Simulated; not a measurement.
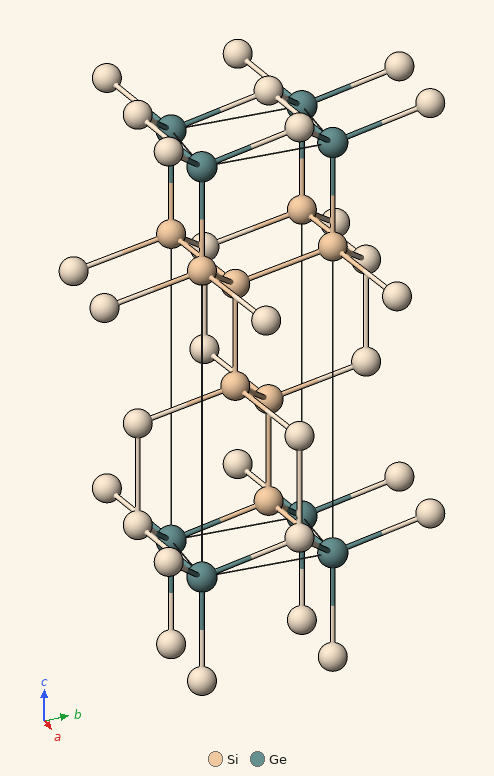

The figure gives a ball-and-stick picture of the atoms, viewed slightly off an axis. Atoms at the boundary of the conventional unit cell (the box) are drawn once for each face, edge or corner they touch. The first bonded neighbours in the surrounding cells are also shown, in fainter colours.

Si5Ge, space group P3m1 (No. 156), a = 3.873 Å, b = 3.873 Å, c = 9.485 Å, α = 90.00°, β = 90.00°, γ = 120.00°. The cell started as a structure type filled with these elements by a generator (whether the compound takes this form wasn't checked). Earlier steps of the study, as a rule a relaxation of our own, may have changed the cell and positions, so they can lie some per cent off the listed ones. The program was used for an electronic-structure calculation on it.

This one geometry was computed with an electronic-structure code (DFT, plane waves, PAW) at five levels of theory: HSE06, PBE with spin-orbit coupling, PBE0, r2SCAN and PBE. It was relaxed beforehand with r2SCAN.

> Which level gives the highest pressure at this volume, and what does that say about its equilibrium volume?

Highest: PBE with spin-orbit coupling (1.7 GPa) and PBE (1.7 GPa), which points to the largest equilibrium volume. Lowest, with the smallest volume: HSE06 (0.0 GPa), PBE0 (-0.2 GPa) and r2SCAN (0.0 GPa). Levels within 0.5 GPa of each other can't be told apart.

> How does the band gap change with the level of theory?

PBE with spin-orbit coupling: a gap of 0.50 eV, indirect; PBE: a gap of 0.58 eV, indirect; r2SCAN: a gap of 0.73 eV, indirect; HSE06: a gap of 1.09 eV, indirect; PBE0: a gap of 1.72 eV, indirect.

> Collect the results in a table.

| level | cutoff (eV) | k-mesh of the run's cell | gap (eV) | pressure (GPa) |
| --- | --- | --- | --- | --- |
| HSE06 | 420 | 6×6×2 | 1.09 | 0.0 |
| PBE with spin-orbit coupling | 420 | 12×12×4 | 0.50 | 1.7 |
| PBE0 | 420 | 6×6×2 | 1.72 | -0.2 |
| r2SCAN | 500 | 12×12×4 | 0.73 | 0.0 |
| PBE | 420 | 12×12×4 | 0.58 | 1.7 |

Gaps are taken on the k-mesh, the band path or extra points of each run.

Run times: 5 timed runs behind this (inputs of 6 atoms) needed 15 s to 2.2 min of wall time each (median 62 s), on 4 threads of Arm Neoverse N1. Among them: PBE band structure, 15 s; r2SCAN single point, 24 s; PBE0 single point, 2.2 min; HSE06 single point, 2.2 min. Launch command: `dft run input.yaml --threads 4 --pin off --max-ram 6451MiB --backend cpu --events-out ev --progress --plain --runs-dir out`. This isn't a like-for-like benchmark. The hosts were shared, so the times are rough. The program was a development build.
